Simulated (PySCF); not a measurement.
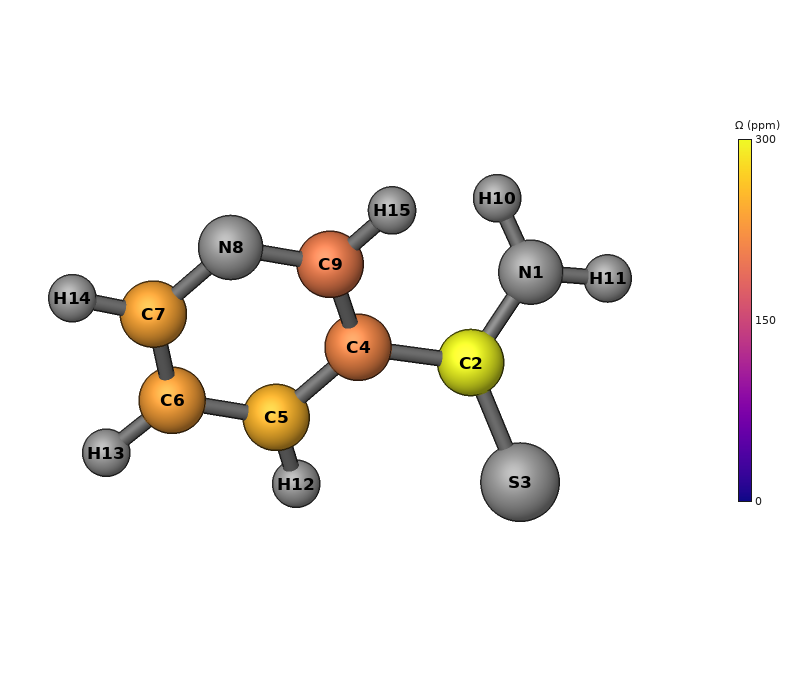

The C atoms are coloured by the span of their shielding tensor. The computed structure is the end point of a PBE0-D3(BJ)/def2-TZVP optimisation. No frequency run is at hand to confirm it as a minimum. Method: GIAO WP04/pcSseg-2 NMR shielding, non-relativistic, IEF-PCM chloroform (PySCF 2.14.0). Principal shieldings σ11 ≤ σ22 ≤ σ33, span Ω = σ33 − σ11, skew κ = 3(σiso − σ22)/Ω.

### Which C atom has the most anisotropic shielding?

C2, with a span of 300 ppm.

Give the shielding tensors of the C atoms.

| atom | σ11 | σ22 | σ33 | σiso | Ω | κ |
| --- | --- | --- | --- | --- | --- | --- |
| C2 | −194.9 | −37.7 | 104.6 | −42.6 | 299.5 | −0.05 |
| C4 | −65.6 | 6.9 | 148.6 | 30.0 | 214.2 | 0.32 |
| C5 | −88.9 | −2.5 | 164.2 | 24.2 | 253.1 | 0.32 |
| C6 | −71.9 | 34.7 | 164.6 | 42.4 | 236.5 | 0.10 |
| C7 | −106.4 | 3.0 | 133.6 | 10.1 | 240.0 | 0.09 |
| C9 | −76.4 | 5.1 | 128.9 | 19.2 | 205.4 | 0.21 |

Shieldings and span in ppm.

The WP04/pcSseg-2 NMR shielding run behind this (15 atoms in its input) took 2.5 min (wall time) on 2 threads of AMD EPYC, with a peak memory of 2.9 GiB. The host was shared, so the time is rough.
